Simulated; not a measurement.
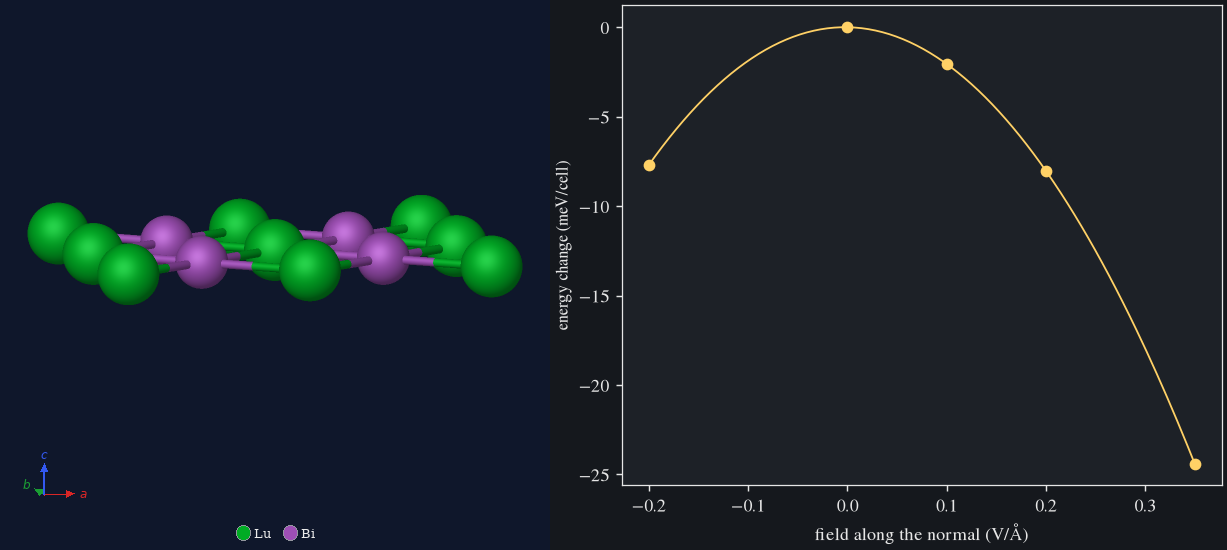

Plotted: energy change against field along the normal for LuBi (a slab or sheet, periodic in two directions). The slab (repeated in the plane, vacuum cut away) is drawn beside the plot.

Structure:
```yaml
crystal:
  lattice:
    - [4.22209, 0.00000, 0.00000]
    - [0.00000, 4.22209, 0.00000]
    - [0.00000, 0.00000, 28.00000]
  atoms:
    - { symbol: Lu, position: [0.00000, 0.00000, 0.50007] }
    - { symbol: Bi, position: [0.50000, 0.50000, 0.49993] }
```

Method: a free-standing sheet in an external electric field along +c, atoms held, the sheet is isolated along c, plane waves with PAW datasets, Γ-centred k mesh. Level: PBE with D3(BJ), no spin polarisation.

wave cutoff 420 eV; k mesh 10×10×1; occupations Gaussian; smearing width 0.1 eV; cell kind slab; boundary isolated.

Question: What polarisability and permanent dipole follow from the curve?

Answer: A parabola through the points at small field, E = −pF − αF²/2, gives a polarisability α of 0.39 e·Å²/V per cell and a dipole p of 0.001 e·Å, zero within the fit.

Question: How does the energy change depend on the field?

Answer: Among the computed points it is highest at 0.00 V/Å and falls on both sides, to −7.70 meV/cell at −0.20 V/Å and −24.39 meV/cell at 0.35 V/Å, as the field polarises the system.

Note: no spin-orbit coupling, which matters for these elements; xc potential rough in thin density.

Time and hardware: 4 timed runs behind this (PBE+D3(BJ) single point; inputs of 2 atoms) took 27 to 29 s of wall time each, on 2 threads of Arm Neoverse V1. Launch command: `dft run input.yaml --threads 2 --pin off --max-ram 5632MiB --backend cpu --events-out ev --progress --plain --runs-dir out`. The hosts were shared, so the times are rough. The program was a development build.
